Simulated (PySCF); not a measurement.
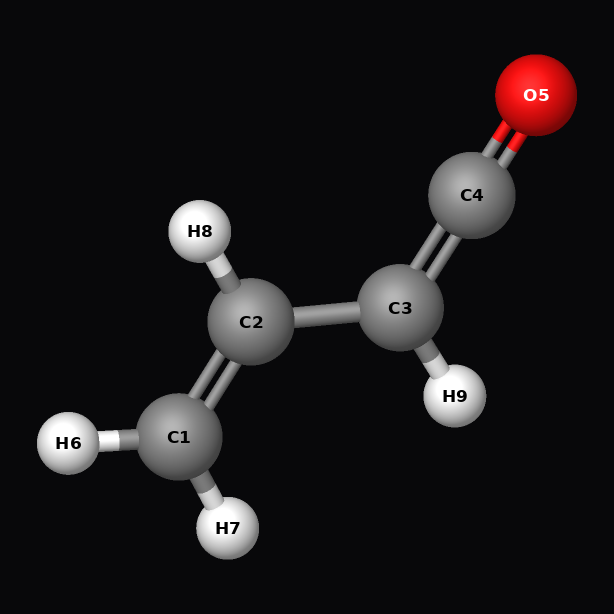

The computed structure is the end point of a GFN2-xTB optimisation. No frequency run is at hand to confirm it as a minimum. Level of theory: delta-SCF UKS SCAN, pcX-2 on the ionised atom, pcseg-1 elsewhere, spin-free X2C (PySCF 2.14.0).

Give the core-electron binding energies (to vacuum) of C1 1s, C2 1s, C3 1s, C4 1s, O5 1s.

```csv
atom,level,binding energy (eV)
C1,1s,289.8
C2,1s,291.1
C3,1s,291.1
C4,1s,294.0
O5,1s,539.8
```

The PySCF run behind this (9 atoms in its input) took 26 s of wall time on one thread (processor not recorded).
